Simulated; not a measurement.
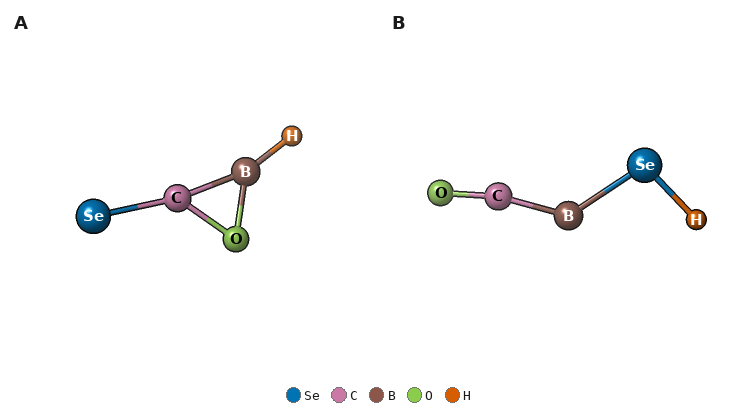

2 stationary structures of one formula. Geometries: PBE0-D4/def2-TZVP. Electronic energies: RHF-CCSD(T) (frozen core)/def2-TZVPP, without zero-point energy. No frequency run is at hand to confirm each as a minimum.

**Which structure is the most stable?**

A is lowest (Cs); B lies 0.671 eV above it.

Cost: of two timed runs behind this (CCSD(T)/def2-TZVPP), the shorter took 45 s of wall time and the longer 48 s, on 2 threads of Arm Neoverse V1. Shared hosts; development build.
